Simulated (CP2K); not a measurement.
# A workflow on CH5ClSn (SMILES [H][Sn]([H])([CH3])[Cl])

Aim: a structure relaxation (MNDO), then vibrational wavenumbers of CH5ClSn. 

The results are computed with CP2K 2026.2.

## (1) The system as given

CH5ClSn has 8 atoms, charge 0, and is taken as a singlet. SMILES: `[H][Sn]([H])([CH3])[Cl]`. All atoms were displaced at random from a relaxed shape. The run starts from this shape.

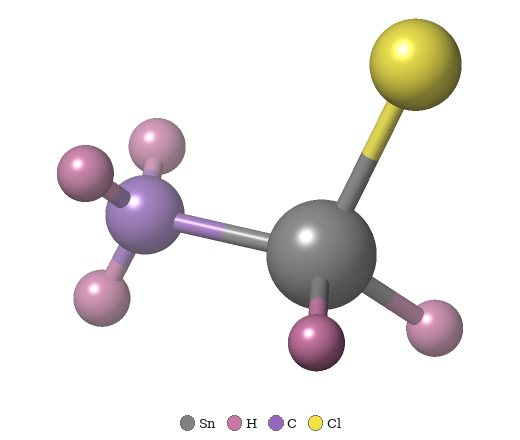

Viewed from a chosen angle; tin grey, hydrogen pink, carbon purple, chlorine yellow.

## (2) A geometry optimisation at MNDO (run 1)

Input file molecule.inp:

```
&FORCE_EVAL
    METHOD QS
    &DFT
        CHARGE 0
        MULTIPLICITY 1
        # Quickstep
        &QS
            METHOD MNDO
            EPS_DEFAULT 1.0E-10
            &SE
                &COULOMB
                    CUTOFF [angstrom] 50
                    RC_RANGE [angstrom] 0
                &END COULOMB
                &EXCHANGE
                    CUTOFF [angstrom] 50
                    RC_RANGE [angstrom] 0
                &END EXCHANGE
            &END SE
        &END QS
        # cluster boundary conditions
        &POISSON
            PERIODIC NONE
            POISSON_SOLVER ANALYTIC
        &END POISSON
        &SCF
            SCF_GUESS ATOMIC
            EPS_SCF 1.0E-07
            MAX_SCF 100
            &DIAGONALIZATION
                ALGORITHM STANDARD
            &END DIAGONALIZATION
            &MIXING
                METHOD DIRECT_P_MIXING
                ALPHA 0.4
            &END MIXING
        &END SCF
        &PRINT
            &MOMENTS
                PERIODIC F
                REFERENCE COM
                MAX_MOMENT 1
            &END MOMENTS
            &MULLIKEN OFF
            &END MULLIKEN
            &HIRSHFELD OFF
            &END HIRSHFELD
        &END PRINT
    &END DFT
    &SUBSYS
        # box in angstrom
        &CELL
            ABC [angstrom] 19.7 20.5 19.5
            PERIODIC NONE
        &END CELL
        &COORD
            Sn    10.105050     9.887928     9.738036
            H     10.114446     9.750141    11.522469
            H     11.690513     9.691913     9.227173
            C      9.047704    11.626121     9.057387
            H      9.470890    12.520897     9.435627
            H      8.009487    11.574110     9.309541
            H      9.142285    11.600269     7.977531
            Cl     9.005471     7.979103     8.989618
        &END COORD
    &END SUBSYS
&END FORCE_EVAL

# ionic moves
&MOTION
    &GEO_OPT
        OPTIMIZER BFGS
        MAX_ITER 100
        MAX_FORCE 1.0E-04
        RMS_FORCE 6.7E-05
    &END GEO_OPT
    # extra output
    &PRINT
        &TRAJECTORY
            &EACH
                GEO_OPT 1
            &END EACH
        &END TRAJECTORY
        &FORCES ON
            &EACH
                GEO_OPT 1
            &END EACH
        &END FORCES
        &RESTART OFF
        &END RESTART
        &RESTART_HISTORY OFF
        &END RESTART_HISTORY
    &END PRINT
&END MOTION

&GLOBAL
    PROJECT_NAME molecule
    RUN_TYPE GEO_OPT
    PRINT_LEVEL LOW
&END GLOBAL
```

On the command line:

```bash
$ OMP_NUM_THREADS=1 cp2k.psmp -i molecule.inp -o molecule.out
```

What it wrote:

```text
CP2K| version string:                                       CP2K version 2026.2
[...]
 GLOBAL| Method name                                                        CP2K
[...]
 GLOBAL| Run type                                                        GEO_OPT
[...]
                             - Atoms:                                          8
[...]
                             - Spherical basis functions:                     17
[...]
 Number of electrons:                                                         20
[...]
     1 P_Mix/Diag. 0.40E+00    0.0     0.83967496       -19.9386396187 -1.99E+01
[...]
  *** SCF run converged in    20 steps ***
[...]
 ENERGY| Total FORCE_EVAL ( QS ) energy [hartree]            -23.846354110850683
[...]
 OPT| Step number                                                              0
[...]
 OPT| Total energy [hartree]                                      -23.8463541109
[...]
 OPT| Step number                                                             11
[...]
 OPT| Total energy [hartree]                                      -23.8642533214
[...]
 OPT| Step number                                                             12
[...]
 OPT| Total energy [hartree]                                      -23.8642534218
[...]
 ***                    GEOMETRY OPTIMIZATION COMPLETED                      ***
[...]
    10 DIIS/Diag.  0.70E-07    0.0     0.00000003       -23.8642534218 -6.39E-14
  *** SCF run converged in    10 steps ***
  Core-core repulsion energy [eV]:                            824.98113163615574
  Core Hamiltonian energy [eV]:                             -1029.50123795319587
  Two-electron integral energy [eV]:                         -889.71850798677713
  Electronic energy [eV]:                                   -1474.36049194658449
  Total energy [eV]:                                         -649.37936031042864
  Atomic reference energy [eV]:                               648.56904144702355
  Heat of formation [kcal/mol]:                               -18.68639838916519
[...]
 SE_DIPOLE| Moment [Debye]         -0.97997081      -3.05386745      -0.68067983
 SE_DIPOLE| Derivative [a.u.]       0.00000000       0.00000000       0.00000000
 ENERGY| Total FORCE_EVAL ( QS ) energy [hartree]            -23.864253421788675
[...]
```

Wall time 0.4 s (1 thread of Arm Neoverse V2, shared host).

The path in brief:

```csv
step,energy from the first frame kept (eV),largest force (eV/Å)
1,0.0000,3.2679
2,-0.2011,0.8232
3,-0.2198,0.1439
4,-0.2240,0.1233
5,-0.2261,0.1073
6,-0.2269,0.0213
7,-0.2270,0.0120
8,-0.2270,0.0082
9,-0.2271,0.0070
10,-0.2271,0.0073
11,-0.2271,0.0034
12,-0.2271,0.0015
13,-0.2271,0.0015
```

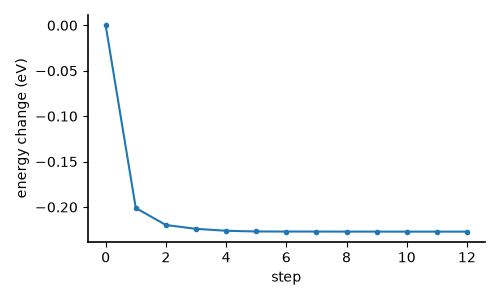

Energy along the run.

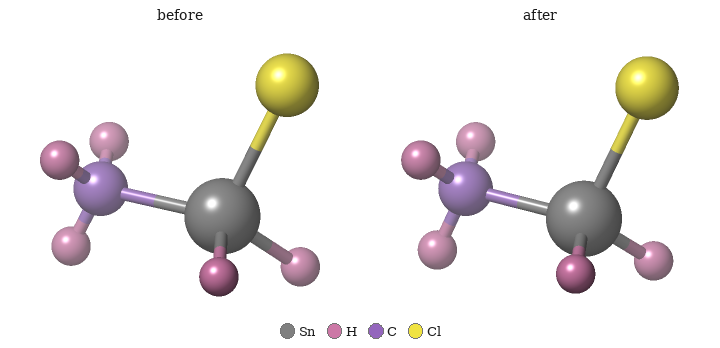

Before and after, at one scale.

After the run. Bond lengths: Sn1–C4 2.065 Å, Sn1–Cl8 2.313 Å, Sn1–H2 1.590 Å, Sn1–H3 1.590 Å, C4–H5 1.104 Å, C4–H6 1.102 Å, C4–H7 1.102 Å. Some angles: C4–Sn1–Cl8 107.2°, Sn1–C4–H5 107.9°, Sn1–C4–H6 110.0°, Sn1–C4–H7 109.9°, H2–Sn1–C4 114.1°, H2–Sn1–Cl8 104.4°, H3–Sn1–C4 114.2°, H3–Sn1–Cl8 104.5°, H5–C4–H6 109.7°, H5–C4–H7 109.7°.

## (3) The harmonic vibrations at MNDO (run 2)

Input file molecule.xyz:

```xyz
8

Sn    10.105869     9.920971     9.788882
H     10.065463     9.786668    11.372986
H     11.588200     9.774271     9.231754
C      9.084513    11.558532     9.054112
H      9.545757    12.465350     9.481678
H      8.024379    11.506017     9.350800
H      9.160218    11.586117     7.954926
Cl     9.011449     8.032555     9.022231
```

Input file calc.py:

```python
import numpy as np
from ase.io import read
from ase.calculators.cp2k import CP2K
from ase.vibrations import Vibrations
from ase.thermochemistry import IdealGasThermo

atoms = read("molecule.xyz")
atoms.set_cell([19.6, 20.4, 19.4])
atoms.center()
cp2k_input = """
&FORCE_EVAL
  METHOD QUICKSTEP
  &DFT
    &QS
      METHOD MNDO
      EPS_DEFAULT 1.0E-10
      &SE
        &COULOMB
          CUTOFF [angstrom] 50
          RC_RANGE [angstrom] 0
        &END COULOMB
        &EXCHANGE
          CUTOFF [angstrom] 50
          RC_RANGE [angstrom] 0
        &END EXCHANGE
      &END SE
    &END QS
    &POISSON
      PERIODIC NONE
      POISSON_SOLVER ANALYTIC
    &END POISSON
    &SCF
      SCF_GUESS ATOMIC
      EPS_SCF 1.0E-08
      MAX_SCF 100
      &DIAGONALIZATION
        ALGORITHM STANDARD
      &END DIAGONALIZATION
      &MIXING
        METHOD DIRECT_P_MIXING
        ALPHA 0.4
      &END MIXING
    &END SCF
    &PRINT
      &MOMENTS
        PERIODIC F
        REFERENCE COM
        MAX_MOMENT 1
      &END MOMENTS
      &MULLIKEN OFF
      &END MULLIKEN
      &HIRSHFELD OFF
      &END HIRSHFELD
    &END PRINT
  &END DFT
  &SUBSYS
  &END SUBSYS
&END FORCE_EVAL
"""
calc = CP2K(command="cp2k.psmp -s", label="molecule", inp=cp2k_input, basis_set=None, basis_set_file=None, potential_file=None, pseudo_potential=None, xc=None, cutoff=None, max_scf=None, charge=None, uks=False,
            force_eval_method=None, print_level="LOW", poisson_solver=None, stress_tensor=False)
atoms.calc = calc
energy = atoms.get_potential_energy()
print(f"energy {energy:.6f} eV")
vib = Vibrations(atoms, delta=0.01)
vib.run()
vib.summary()
modes = vib.get_energies()[-18:]
thermo = IdealGasThermo(vib_energies=modes, potentialenergy=energy, atoms=atoms, geometry="nonlinear", symmetrynumber=1, spin=0, ignore_imag_modes=True)
thermo.get_gibbs_energy(temperature=500, pressure=101325.0)
```

On the command line:

```bash
$ OMP_NUM_THREADS=1 python calc.py
```

What it wrote:

```text
energy -649.379360 eV
---------------------
  #    meV     cm^-1
---------------------
  0    0.3i      2.5i
  1    0.3i      2.1i
  2    0.0i      0.0i
  3    0.0       0.0
  4    0.0       0.0
  5    0.4       3.3
  6    7.1      57.3
  7   18.2     146.7
  8   51.4     414.9
  9   51.6     416.1
 10   74.4     600.4
 11   74.5     600.6
 12   84.0     677.3
 13   98.8     796.5
 14  100.4     810.1
 15  100.8     812.7
 16  168.0    1355.1
 17  176.3    1422.3
 18  177.0    1428.0
 19  260.3    2099.7
 20  261.7    2110.9
 21  408.7    3296.1
 22  409.7    3304.1
 23  416.0    3355.4
---------------------
Zero-point energy: 1.470 eV
Enthalpy components at T = 500.00 K:
===============================
Enthalpy components at T = 500.00 K:
===============================
E_pot               -649.379 eV
E_ZPE                  1.469 eV
Cv_trans (0->T)        0.065 eV
Cv_rot (0->T)          0.065 eV
Cv_vib (0->T)          0.208 eV
-------------------------------
U                   -647.572 eV
===============================
(C_v -> C_p)           0.043 eV
-------------------------------
H                   -647.529 eV
===============================

Entropy components at T = 500.00 K and P = 101325.0 Pa:
=================================================
{"":15s}{"S":13s}     {"T*S:13s}
S_trans (1 bar)    0.0019044 eV/K        0.952 eV
S_rot              0.0012013 eV/K        0.601 eV
S_elec             0.0000000 eV/K        0.000 eV
S_vib              0.0008119 eV/K        0.406 eV
S (1 bar -> P)    -0.0000011 eV/K       -0.001 eV
-------------------------------------------------
S                  0.0039164 eV/K        1.958 eV
=================================================

Free energy components at T = 500.00 K and P = 101325.0 Pa:
=======================
    H       -647.529 eV
 -T*S         -1.958 eV
-----------------------
    G       -649.487 eV
=======================
```

molecule.out:

```text
CP2K| version string:                                       CP2K version 2026.2
 CP2K| Input file name                                              molecule.inp

 GLOBAL| Basis set file name                                           BASIS_SET
 GLOBAL| Potential file name                                           POTENTIAL
 GLOBAL| Coordinate file name                                      __STD_INPUT__
 GLOBAL| Method name                                                        CP2K
 GLOBAL| Project name                                                   molecule
 GLOBAL| Run type                                                   ENERGY_FORCE
 GLOBAL| FFT library                                                       FFTW3
 GLOBAL| Diagonalization library                                       ScaLAPACK
 GLOBAL| Global print level                                                  LOW
 GLOBAL| Total number of message passing processes                             1
 GLOBAL| Number of threads for this process                                    1
 GLOBAL| CPU model name                                                  UNKNOWN

 GENERATE|  Preliminary Number of Bonds generated:                             0
 GENERATE|  Achieved consistency in connectivity generation.

 *** WARNING in qs_kind_types.F:2264 :: Information provided in the input ***
 *** file regarding BASIS for KIND <Sn> will be ignored!                  ***

 *** WARNING in qs_kind_types.F:2264 :: Information provided in the input ***
 *** file regarding BASIS for KIND <H> will be ignored!                   ***

 *** WARNING in qs_kind_types.F:2264 :: Information provided in the input ***
 *** file regarding BASIS for KIND <C> will be ignored!                   ***

 *** WARNING in qs_kind_types.F:2264 :: Information provided in the input ***
 *** file regarding BASIS for KIND <Cl> will be ignored!                  ***

[... 52 lines left out ...]
  Step     Update method      Time    Convergence         Total energy    Change
[... 39 lines left out ...]
 SE_DIPOLE| Dipole type                                             non-periodic
[... 17 lines left out ...]
  Step     Update method      Time    Convergence         Total energy    Change
[... 28 lines left out ...]
 SE_DIPOLE| Dipole type                                             non-periodic
[... 17 lines left out ...]
  Step     Update method      Time    Convergence         Total energy    Change
[... 29 lines left out ...]
 SE_DIPOLE| Dipole type                                             non-periodic
[... 17 lines left out ...]
  Step     Update method      Time    Convergence         Total energy    Change
[... 32 lines left out ...]
 SE_DIPOLE| Dipole type                                             non-periodic
[... 17 lines left out ...]
  Step     Update method      Time    Convergence         Total energy    Change
[... 32 lines left out ...]
 SE_DIPOLE| Dipole type                                             non-periodic
[... 17 lines left out ...]
  Step     Update method      Time    Convergence         Total energy    Change
[... 31 lines left out ...]
 SE_DIPOLE| Dipole type                                             non-periodic
[... 17 lines left out ...]
  Step     Update method      Time    Convergence         Total energy    Change
[... 32 lines left out ...]
 SE_DIPOLE| Dipole type                                             non-periodic
[... 17 lines left out ...]
  Step     Update method      Time    Convergence         Total energy    Change
[... 13 lines left out ...]
    13 DIIS/Diag.  0.31E-07    0.0     0.00000007       -23.8642509955 -1.42E-14
    14 DIIS/Diag.  0.31E-07    0.0     0.00000005       -23.8642509955 -1.07E-14
    15 DIIS/Diag.  0.21E-07    0.0     0.00000003       -23.8642509955 -7.11E-15
    16 DIIS/Diag.  0.16E-07    0.0     0.00000002       -23.8642509955  7.11E-15
    17 DIIS/Diag.  0.13E-07    0.0     0.00000002       -23.8642509955  3.55E-15
    18 DIIS/Diag.  0.10E-07    0.0     0.00000001       -23.8642509955  0.00E+00
    19 DIIS/Diag.  0.87E-08    0.0     9.3561E-09       -23.8642509955 -1.42E-14

  *** SCF run converged in    19 steps ***

  Core-core repulsion energy [eV]:                            825.02340146349661
  Core Hamiltonian energy [eV]:                             -1029.54452296754516
  Two-electron integral energy [eV]:                         -889.71634556544996
  Electronic energy [eV]:                                   -1474.40269575027014

  Total energy [eV]:                                         -649.37929428677342

  Atomic reference energy [eV]:                               648.56904144702355
  Heat of formation [kcal/mol]:                               -18.68487584738475

 SE_DIPOLE| Dipole type                                             non-periodic
 SE_DIPOLE| Moment [a.u.]          -0.39033221      -1.20088019      -0.26832198
 SE_DIPOLE| Moment [Debye]         -0.99212543      -3.05233270      -0.68200638
 SE_DIPOLE| Derivative [a.u.]       0.00000000       0.00000000       0.00000000

 ENERGY| Total FORCE_EVAL ( QS ) energy [hartree]            -23.864250995463877

 Extrapolation method: ASPC

 Number of electrons:                                                         20
 Number of occupied orbitals:                                                 10
 Number of molecular orbitals:                                                10

 Number of orbital functions:                                                 17
 Number of independent orbital functions:                                     17

 SCF WAVEFUNCTION OPTIMIZATION

  Step     Update method      Time    Convergence         Total energy    Change
  -----------------
```

Wall time 2.3 s (1 thread of Arm Neoverse V2, shared host).

## (4) Summary of results

```
                                                           quantity             value
                               run 1, MNDO: total energy at the end      -23.86425 Eh
                                         run 1, MNDO: dipole moment            3.28 D
                                     run 1, MNDO: heat of formation    -18.7 kcal/mol
                            run 2, MNDO: lowest harmonic wavenumber           57 cm⁻¹
                           run 2, MNDO: highest harmonic wavenumber         3355 cm⁻¹
                                     run 2, MNDO: zero-point energy      141.7 kJ/mol
run 2, MNDO: ideal-gas entropy at 500 K (symmetry number 1 as used)  90.3 cal/(mol K)
```

**Reading.** The optimisation (run 1, MNDO) took 12 steps. All 18 modes are real, so the shape is a minimum at this level.
